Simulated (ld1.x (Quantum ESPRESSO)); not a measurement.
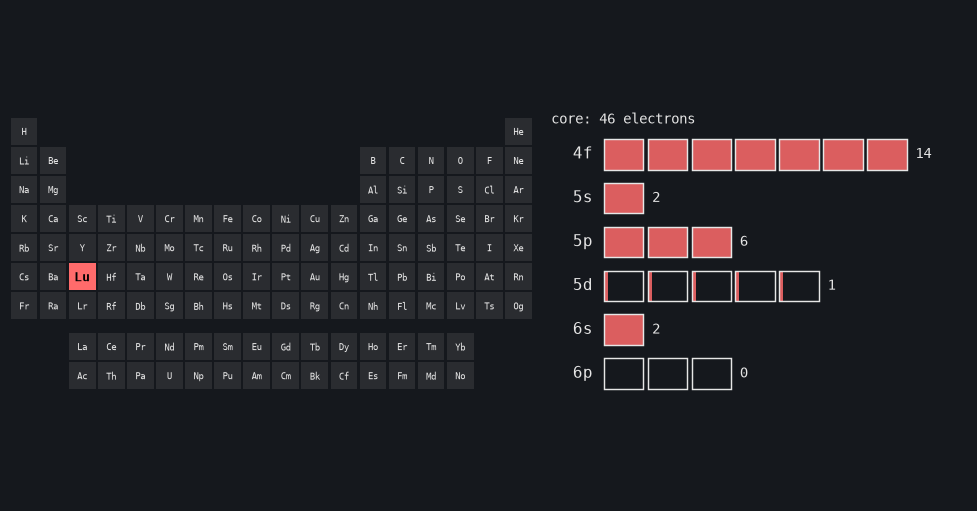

*Left, the place of lutetium in the periodic table; right, the valence shells of the reference configuration: a box for each of the 2l + 1 orbitals, shaded by the share of the shell that is filled, with the electron count at the right.*

# Pseudopotential generation for Lu (part 1 of 2)

- system: lutetium (Lu, Z = 71), core [Kr] 4d10, reference valence 4f14 5s2 5p6 5d1 6s2 6p0, valence charge 25.
- method: TM potential, PBEsol, scalar-relativistic, made with ld1.x (Quantum ESPRESSO) 7.5

### Summary

- outcome: generated; the pseudo-atom misses its reference levels by up to 0.76 eV (6s, which has no pseudo-wave of its own); ld1.x warns of wrong node counts
- reference test: the pseudo-atom misses its own reference levels by up to 0.76 eV
- cutoffs needed: over 300 Ry and over 300 Ry (the cutoffs, on a coarse ladder, from which the occupation-weighted sum of valence levels, in a spherical-Bessel basis at the reference potential, stays within 10 and 1 mRy of its value at 400 Ry); ghost states and empty shells don't enter this sum
- ghost test: no ghost state below the valence levels in the s, p, d, f channels (spherical-Bessel basis up to 400 Ry, 20 bohr box)
- largest excitation error: +2486 meV (all-electron minus pseudo) for 4f13 5s2 5p6 5d0 6s0 6p0, out of 7 test configurations
- range over which the phases arctan(r u′/u) at the test radius agree within 0.05 rad (a looser test near the poles than one of phase shifts): s: up to about -0.9 Ry; p: up to about -0.3 Ry; d: up to about 1.2 Ry; f: up to about 0.6 Ry
- hardware: 1 CPU thread, shared host
- wall time: 3.3 s

### Remarks

An excitation error of 2486 meV in its own tests makes this a poorly transferable potential. ld1.x warns that it found 1 node in place of 0 for 4f, 1 node in place of 0 for 5s and 1 node in place of 0 for 5p. It picks states by counting nodes, so it can end on another state than the one meant. In the reference test the levels of these shells still match within 0.00008 Ry.

### The input
```
 &input
   title='Lu', zed=71., rel=1, dft='PBESOL', iswitch=3,
   config='[Xe] 4f14 5d1 6s2 6p0',
   nld=4, rlderiv=3.30, eminld=-6.0, emaxld=5.0, deld=0.02
 /
 &inputp
   pseudotype=2, tm=.true., lloc=-2, rcloc=2.85,
   nlcc=.true.,
   file_pseudopw='Lu.UPF', file_wfcaegen='ae.wfc', file_wfcncgen='nc.wfc', file_beta='beta', file_chi='chi'
 /
4
5S  1  0   2.00   0.00  1.75  1.75  0.0
5P  2  1   6.00   0.00  1.25  1.25  0.0
5D  3  2   1.00   0.00  3.05  3.05  0.0
4F  4  3  14.00   0.00  0.90  0.90  0.0
 &test
   configts(1)='4f14 5s2 5p6 5d1 6s2 6p0'
 /
```

### Input of the test run
```
 &input
   title='Lu', zed=71., rel=1, dft='PBESOL', iswitch=2,
   config='[Xe] 4f14 5d1 6s2 6p0'
 /
 &test
   file_pseudo='Lu.UPF', nconf=8,
   configts(1)='4f14 5s2 5p6 5d1 6s2 6p0',
   configts(2)='4f14 5s2 5p6 5d1 6s1 6p0',
   configts(3)='4f14 5s2 5p6 5d1 6s0 6p0',
   configts(4)='4f14 5s2 5p6 5d0 6s0 6p0',
   configts(5)='4f14 5s2 5p6 5d2 6s1 6p0',
   configts(6)='4f13 5s2 5p6 5d2 6s2 6p0',
   configts(7)='4f13 5s2 5p6 5d0 6s0 6p0',
   configts(8)='4f14 5s2 5p6 5d1 6s0 6p2'
 /
```

Run as:
```bash
ld1.x < Lu.in > Lu.out
```

### The program's output
```
     Program LD1 v.7.5
     --------------------------- All-electron run ----------------------------

     Lu
     scalar relativistic calculation

     atomic number is 71.00
     dft =PBESOL   lsd =0 sic =0 latt =0  beta=0.20 tr2=1.0E-14
     Exchange-correlation= PBESOL
                           (   1   4  10   8   0   0   0)
     mesh =1271 r(mesh) = 100.71756 a.u. xmin = -7.00 dx = 0.01250
     1 Ry =  13.60569312 eV, c = 137.03599908

     n l     nl                  e(Ry)          e(Ha)          e(eV)
     1 0     1S 1( 2.00)     -4646.7559     -2323.3779    -63222.3348
     2 0     2S 1( 2.00)      -791.0084      -395.5042    -10762.2176
     2 1     2P 1( 6.00)      -695.9169      -347.9585     -9468.4322
     3 0     3S 1( 2.00)      -179.2431       -89.6216     -2438.7273
     3 1     3P 1( 6.00)      -150.7136       -75.3568     -2050.5628
     4 0     4S 1( 2.00)       -35.6600       -17.8300      -485.1794
     4 1     4P 1( 6.00)       -26.2987       -13.1493      -357.8118
     3 2     3D 1(10.00)      -116.4633       -58.2317     -1584.5642
     5 0     5S 1( 2.00)        -4.4897        -2.2448       -61.0853
     5 1     5P 1( 6.00)        -2.3283        -1.1642       -31.6787
     4 2     4D 1(10.00)       -14.0943        -7.0472      -191.7629
     4 3     4F 1(14.00)        -0.7094        -0.3547        -9.6518
     5 2     5D 1( 1.00)        -0.1299        -0.0650        -1.7675
     6 0     6S 1( 2.00)        -0.3436        -0.1718        -4.6756
     6 1     6P 1( 0.00)        -0.0970        -0.0485        -1.3193

     final scf error:  1.9E-15 reached in  34 iterations

     Etot =  -29117.769752 Ry,  -14558.884876 Ha, -396167.439666 eV

     Ekin =   31818.618912 Ry,   15909.309456 Ha,  432914.364518 eV
     Encl =  -71767.991384 Ry,  -35883.995692 Ha, -976453.266828 eV
     Eh   =   11422.952952 Ry,    5711.476476 Ha,  155417.192423 eV
     Exc  =    -591.350232 Ry,    -295.675116 Ha,   -8045.729779 eV

     normalization and overlap integrals

     s(1S/1S) =  1.000000  <r> =   0.0193  <r2> =    0.0005  r(max) =   0.0121
     s(2S/2S) =  1.000000  <r> =   0.0818  <r2> =    0.0079  r(max) =   0.0689
     s(2P/2P) =  1.000000  <r> =   0.0729  <r2> =    0.0065  r(max) =   0.0564
     s(3S/3S) =  1.000000  <r> =   0.2127  <r2> =    0.0517  r(max) =   0.1969
     s(3P/3P) =  1.000000  <r> =   0.2124  <r2> =    0.0523  r(max) =   0.1920
     s(4S/4S) =  1.000000  <r> =   0.4780  <r2> =    0.2581  r(max) =   0.4437
     s(4P/4P) =  1.000000  <r> =   0.5080  <r2> =    0.2937  r(max) =   0.4664
     s(3D/3D) =  1.000000  <r> =   0.1925  <r2> =    0.0435  r(max) =   0.1572
     s(5S/5S) =  1.000000  <r> =   1.1709  <r2> =    1.5449  r(max) =   1.0380
     s(5P/5P) =  1.000000  <r> =   1.3946  <r2> =    2.2185  r(max) =   1.1910
     s(4D/4D) =  1.000000  <r> =   0.5477  <r2> =    0.3483  r(max) =   0.4782
     s(4F/4F) =  1.000000  <r> =   0.7247  <r2> =    0.7013  r(max) =   0.4664
     s(5D/5D) =  1.000000  <r> =   2.9076  <r2> =   10.8458  r(max) =   1.8447
     s(6S/6S) =  1.000000  <r> =   3.6304  <r2> =   15.0329  r(max) =   3.0414
     s(6P/6P) =  1.000000  <r> =   5.3330  <r2> =   33.1609  r(max) =   4.2623

     ------------------------ End of All-electron run ------------------------

     --------------------- Generating NC pseudopotential ---------------------

      Generating local potential from pseudized AE potential:
      Matching radius rcloc =   2.8500
      Enforcing V''(0)=0 (lloc=-2)

      Local pseudo, rcloc= 2.822 Estimated cut-off energy=     4.06 Ry

      Computing core charge for nlcc:

       r > 0.57 : true rho core
       r < 0.57 : rho core = a sin(br)/r    a= 101.87  b=   4.31

      Integrated core pseudo-charge :  22.61

      Wfc   5S  rcut= 1.755  Using Troullier-Martins method

      Wfc   5P  rcut= 1.237  Using Troullier-Martins method

      Wfc   5D  rcut= 3.041  Using Troullier-Martins method

      Wfc   4F  rcut= 0.893  Using Troullier-Martins method

     ------------------- End of pseudopotential generation -------------------

     --------------------------- All-electron run ----------------------------

     Lu
     scalar relativistic calculation

     atomic number is 71.00
     dft =PBESOL   lsd =0 sic =0 latt =0  beta=0.20 tr2=1.0E-14
     Exchange-correlation= PBESOL
                           (   1   4  10   8   0   0   0)
     mesh =1271 r(mesh) = 100.71756 a.u. xmin = -7.00 dx = 0.01250
     1 Ry =  13.60569312 eV, c = 137.03599908

     n l     nl                  e(Ry)          e(Ha)          e(eV)
     1 0     1S 1( 2.00)     -4646.7559     -2323.3779    -63222.3348
     2 0     2S 1( 2.00)      -791.0084      -395.5042    -10762.2176
     2 1     2P 1( 6.00)      -695.9169      -347.9585     -9468.4322
     3 0     3S 1( 2.00)      -179.2431       -89.6216     -2438.7273
     3 1     3P 1( 6.00)      -150.7136       -75.3568     -2050.5628
     4 0     4S 1( 2.00)       -35.6600       -17.8300      -485.1794
     4 1     4P 1( 6.00)       -26.2987       -13.1493      -357.8118
     3 2     3D 1(10.00)      -116.4633       -58.2317     -1584.5642
     5 0     5S 1( 2.00)        -4.4897        -2.2448       -61.0853
     5 1     5P 1( 6.00)        -2.3283        -1.1642       -31.6787
     4 2     4D 1(10.00)       -14.0943        -7.0472      -191.7629
     4 3     4F 1(14.00)        -0.7094        -0.3547        -9.6518
     5 2     5D 1( 1.00)        -0.1299        -0.0650        -1.7675
     6 0     6S 1( 2.00)        -0.3436        -0.1718        -4.6756
     6 1     6P 1( 0.00)        -0.0970        -0.0485        -1.3193

     final scf error:  1.9E-15 reached in  34 iterations

     Etot =  -29117.769752 Ry,  -14558.884876 Ha, -396167.439666 eV

     Ekin =   31818.618912 Ry,   15909.309456 Ha,  432914.364518 eV
     Encl =  -71767.991384 Ry,  -35883.995692 Ha, -976453.266828 eV
     Eh   =   11422.952952 Ry,    5711.476476 Ha,  155417.192423 eV
     Exc  =    -591.350232 Ry,    -295.675116 Ha,   -8045.729779 eV

     normalization and overlap integrals

     s(1S/1S) =  1.000000  <r> =   0.0193  <r2> =    0.0005  r(max) =   0.0121
     s(2S/2S) =  1.000000  <r> =   0.0818  <r2> =    0.0079  r(max) =   0.0689
     s(2P/2P) =  1.000000  <r> =   0.0729  <r2> =    0.0065  r(max) =   0.0564
     s(3S/3S) =  1.000000  <r> =   0.2127  <r2> =    0.0517  r(max) =   0.1969
     s(3P/3P) =  1.000000  <r> =   0.2124  <r2> =    0.0523  r(max) =   0.1920
     s(4S/4S) =  1.000000  <r> =   0.4780  <r2> =    0.2581  r(max) =   0.4437
     s(4P/4P) =  1.000000  <r> =   0.5080  <r2> =    0.2937  r(max) =   0.4664
     s(3D/3D) =  1.000000  <r> =   0.1925  <r2> =    0.0435  r(max) =   0.1572
     s(5S/5S) =  1.000000  <r> =   1.1709  <r2> =    1.5449  r(max) =   1.0380
     s(5P/5P) =  1.000000  <r> =   1.3946  <r2> =    2.2185  r(max) =   1.1910
     s(4D/4D) =  1.000000  <r> =   0.5477  <r2> =    0.3483  r(max) =   0.4782
     s(4F/4F) =  1.000000  <r> =   0.7247  <r2> =    0.7013  r(max) =   0.4664
     s(5D/5D) =  1.000000  <r> =   2.9076  <r2> =   10.8458  r(max) =   1.8447
     s(6S/6S) =  1.000000  <r> =   3.6304  <r2> =   15.0329  r(max) =   3.0414
     s(6P/6P) =  1.000000  <r> =   5.3330  <r2> =   33.1609  r(max) =   4.2623

     ------------------------ End of All-electron run ------------------------

     Computing logarithmic derivative in   3.29890

       Warning: n=4, l=3 expected 0 nodes, found 1
       Setting wfc to zero for this iteration
       (This warning will only be printed once per wavefunction)

       Warning: n=1, l=0 expected 0 nodes, found 1
       Setting wfc to zero for this iteration
       (This warning will only be printed once per wavefunction)

       Warning: n=2, l=1 expected 0 nodes, found 1
       Setting wfc to zero for this iteration
       (This warning will only be printed once per wavefunction)

     Computing logarithmic derivative in   3.29890
     Computing the partial wave expansion
     R is outside the sphere for l=    0 j= 0.00
     R is outside the sphere for l=    1 j= 0.00
     R is outside the sphere for l=    2 j= 0.00
     R is outside the sphere for l=    3 j= 0.00

     ---------------------- Testing the pseudopotential ----------------------

     Lu
     scalar relativistic calculation

     atomic number is 71.00   valence charge is 25.00
     dft =PBESOL   lsd =0 sic =0 latt =0  beta=0.20 tr2=1.0E-14
     mesh =1271 r(mesh) = 100.71756 xmin = -7.00 dx = 0.01250

     n l     nl             e AE (Ry)        e PS (Ry)    De AE-PS (Ry)
     4 3     4F   1(14.00)       -0.70939       -0.70931       -0.00008
     1 0     5S   1( 2.00)       -4.48969       -4.48969        0.00000
     2 1     5P   1( 6.00)       -2.32834       -2.32837        0.00003
     3 2     5D   1( 1.00)       -0.12991       -0.12991        0.00000
     2 0     6S   1( 2.00)       -0.34365       -0.28775       -0.05590  !
     3 1     6P   1( 0.00)       -0.09697       -0.08588       -0.01108  !

     eps = 4.3E-15  iter = 20

     Etot =  -29117.769752 Ry,  -14558.884876 Ha, -396167.439666 eV
     Etotps =  -617.895465 Ry,    -308.947732 Ha,   -8406.896077 eV

     Ekin =     688.144969 Ry,     344.072484 Ha,    9362.689269 eV
     Encl =   -1006.584566 Ry,    -503.292283 Ha,  -13695.280709 eV
     Ehrt =     517.474666 Ry,     258.737333 Ha,    7040.601502 eV
     Ecxc =    -143.828248 Ry,     -71.914124 Ha,   -1956.883003 eV
     (Ecc =     -74.811317 Ry,     -37.405659 Ha,   -1017.859824 eV)
     Epseu=    -673.102285 Ry,    -336.551143 Ha,   -9158.023136 eV

     ---------------------- End of pseudopotential test ----------------------
```

### Output of the test run (extracts)
```
     ---------------------- Testing the pseudopotential ----------------------

     Lu
     scalar relativistic calculation

     atomic number is 71.00   valence charge is 25.00
     dft =PBESOL   lsd =0 sic =0 latt =0  beta=0.20 tr2=1.0E-14
     mesh =1271 r(mesh) = 100.71756 xmin = -7.00 dx = 0.01250

     n l     nl             e AE (Ry)        e PS (Ry)    De AE-PS (Ry)
     4 3     4F   1(14.00)       -0.70939       -0.70931       -0.00008
     1 0     5S   1( 2.00)       -4.48969       -4.48969        0.00000
     2 1     5P   1( 6.00)       -2.32834       -2.32837        0.00003
     3 2     5D   1( 1.00)       -0.12991       -0.12991        0.00000
     2 0     6S   1( 2.00)       -0.34365       -0.28775       -0.05590  !
     3 1     6P   1( 0.00)       -0.09697       -0.08588       -0.01108  !

     eps = 3.0E-15  iter = 24

     Etot =  -29117.769752 Ry,  -14558.884876 Ha, -396167.439666 eV
     Etotps =  -617.895469 Ry,    -308.947734 Ha,   -8406.896130 eV

     Ekin =     688.144963 Ry,     344.072481 Ha,    9362.689191 eV
     Encl =   -1006.584568 Ry,    -503.292284 Ha,  -13695.280732 eV
     Ehrt =     517.474667 Ry,     258.737334 Ha,    7040.601522 eV
     Ecxc =    -143.828248 Ry,     -71.914124 Ha,   -1956.883002 eV
     (Ecc =     -74.811317 Ry,     -37.405659 Ha,   -1017.859824 eV)
     Epseu=    -673.102283 Ry,    -336.551142 Ha,   -9158.023108 eV

     ---------------------- End of pseudopotential test ----------------------

     ---------------------- Testing the pseudopotential ----------------------

     Lu
     scalar relativistic calculation

     atomic number is 71.00   valence charge is 25.00
     dft =PBESOL   lsd =0 sic =0 latt =0  beta=0.20 tr2=1.0E-14
     mesh =1271 r(mesh) = 100.71756 xmin = -7.00 dx = 0.01250

     n l     nl             e AE (Ry)        e PS (Ry)    De AE-PS (Ry)
     4 3     4F   1(14.00)       -1.20411       -1.17864       -0.02547  !
     1 0     5S   1( 2.00)       -4.98515       -4.95758       -0.02758  !
     2 1     5P   1( 6.00)       -2.82377       -2.79604       -0.02773  !
     3 2     5D   1( 1.00)       -0.58079       -0.56763       -0.01317  !
     2 0     6S   1( 1.00)       -0.75168       -0.68558       -0.06610  !
     3 1     6P   1( 0.00)       -0.44006       -0.43160       -0.00845  !

     eps = 1.1E-15  iter = 15

     Etot =  -29117.226674 Ry,  -14558.613337 Ha, -396160.050714 eV
     Etotps =  -617.413979 Ry,    -308.706989 Ha,   -8400.345124 eV
     dEtot_ae =       0.543078 Ry
     dEtot_ps =       0.481490 Ry,   Delta E=       0.061588 Ry

     Ekin =     688.363670 Ry,     344.181835 Ha,    9365.664854 eV
     Encl =    -994.951320 Ry,    -497.475660 Ha,  -13537.002329 eV
     Ehrt =     506.079021 Ry,     253.039510 Ha,    6885.555853 eV
     Ecxc =    -143.461257 Ry,     -71.730628 Ha,   -1951.889836 eV
     (Ecc =     -74.811317 Ry,     -37.405659 Ha,   -1017.859824 eV)
     Epseu=    -673.444093 Ry,    -336.722047 Ha,   -9162.673666 eV

     ---------------------- End of pseudopotential test ----------------------

     ---------------------- Testing the pseudopotential ----------------------

     Lu
     scalar relativistic calculation

     atomic number is 71.00   valence charge is 25.00
     dft =PBESOL   lsd =0 sic =0 latt =0  beta=0.20 tr2=1.0E-14
     mesh =1271 r(mesh) = 100.71756 xmin = -7.00 dx = 0.01250

     n l     nl             e AE (Ry)        e PS (Ry)    De AE-PS (Ry)
     4 3     4F   1(14.00)       -1.78859       -1.73271       -0.05588  !
     1 0     5S   1( 2.00)       -5.57150       -5.50974       -0.06175  !
     2 1     5P   1( 6.00)       -3.40712       -3.34615       -0.06097  !
     3 2     5D   1( 1.00)       -1.10342       -1.07621       -0.02721  !
     2 0     6S   1( 0.00)       -1.19811       -1.13139       -0.06672  !
     3 1     6P   1( 0.00)       -0.82259       -0.83100        0.00841  !

     eps = 3.7E-15  iter = 13

     Etot =  -29116.254984 Ry,  -14558.127492 Ha, -396146.830207 eV
     Etotps =  -616.508447 Ry,    -308.254223 Ha,   -8388.024733 eV
     dEtot_ae =       1.514767 Ry
     dEtot_ps =       1.387022 Ry,   Delta E=       0.127745 Ry

     Ekin =     688.696076 Ry,     344.348038 Ha,    9370.187463 eV
     Encl =    -981.230656 Ry,    -490.615328 Ha,  -13350.323189 eV
     Ehrt =     493.140080 Ry,     246.570040 Ha,    6709.512599 eV
     Ecxc =    -143.042901 Ry,     -71.521451 Ha,   -1946.197820 eV
     (Ecc =     -74.811317 Ry,     -37.405659 Ha,   -1017.859824 eV)
     Epseu=    -674.071045 Ry,    -337.035523 Ha,   -9171.203786 eV

     ---------------------- End of pseudopotential test ----------------------

     ---------------------- Testing the pseudopotential ----------------------

     Lu
     scalar relativistic calculation

     atomic number is 71.00   valence charge is 25.00
     dft =PBESOL   lsd =0 sic =0 latt =0  beta=0.20 tr2=1.0E-14
     mesh =1271 r(mesh) = 100.71756 xmin = -7.00 dx = 0.01250

     n l     nl             e AE (Ry)        e PS (Ry)    De AE-PS (Ry)
     4 3     4F   1(14.00)       -2.66486       -2.58083       -0.08403  !
     1 0     5S   1( 2.00)       -6.45114       -6.36520       -0.08595  !
     2 1     5P   1( 6.00)       -4.26410       -4.18444       -0.07967  !
     3 2     5D   1( 0.00)       -1.84020       -1.79555       -0.04465  !
     2 0     6S   1( 0.00)       -1.78754       -1.70116       -0.08638  !
     3 1     6P   1( 0.00)       -1.32074       -1.33710        0.01636  !

     eps = 5.1E-15  iter =  9

     Etot =  -29114.792117 Ry,  -14557.396059 Ha, -396126.926885 eV
     Etotps =  -615.081147 Ry,    -307.540573 Ha,   -8368.605330 eV
     dEtot_ae =       2.977634 Ry
     dEtot_ps =       2.814322 Ry,   Delta E=       0.163313 Ry

     Ekin =     688.332988 Ry,     344.166494 Ha,    9365.247406 eV
     Encl =    -960.188322 Ry,    -480.094161 Ha,  -13064.027654 eV
     Ehrt =     473.990935 Ry,     236.995468 Ha,    6448.975208 eV
     Ecxc =    -142.372413 Ry,     -71.186207 Ha,   -1937.075361 eV
     (Ecc =     -74.811317 Ry,     -37.405659 Ha,   -1017.859824 eV)
     Epseu=    -674.844335 Ry,    -337.422168 Ha,   -9181.724929 eV

     ---------------------- End of pseudopotential test ----------------------
```

(Continued in part 2.)
